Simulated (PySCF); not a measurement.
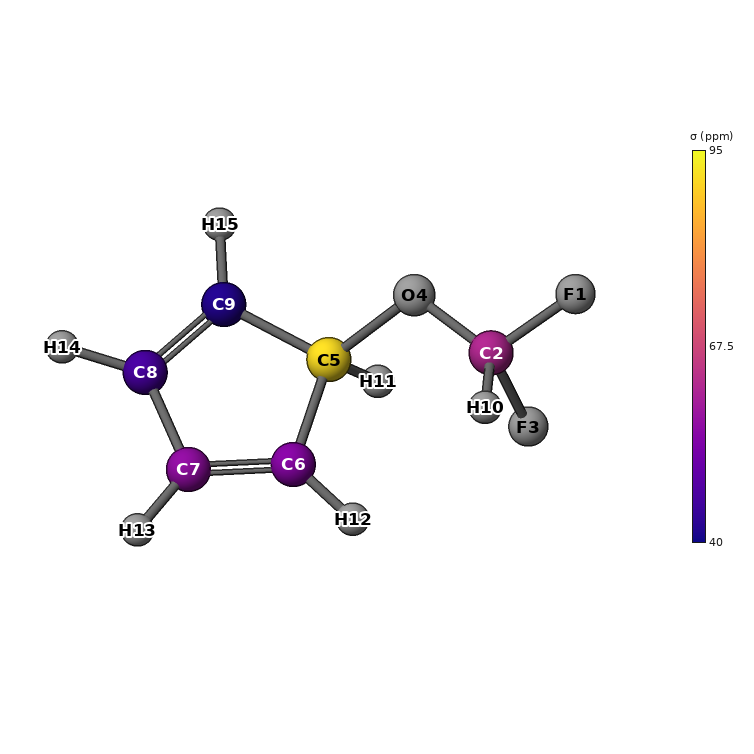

Atoms are coloured by their isotropic NMR shieldings (C only, the others grey). Geometry: a frame of a GFN2-xTB molecular-dynamics simulation, not a minimum. Properties computed with GIAO PBE0/pcSseg-1 NMR shielding, non-relativistic, gas phase (PySCF 2.14.0).

> Which C atom is the most shielded (lowest chemical shift)?

C5 (91.3 ppm).

> Which C atom is the least shielded (highest chemical shift)?

C9 (42.1 ppm).

> How wide is the range of C shifts?

49.2 ppm.

Give the isotropic NMR shieldings of the C atoms atom by atom.

```tsv
atom	σ (ppm)
C2	62.0
C5	91.3
C6	55.3
C7	56.8
C8	46.5
C9	42.1
```

The PBE0/pcSseg-1 NMR shielding run behind this (15 atoms in its input) needed 67 s (wall time) on one thread (processor not recorded).
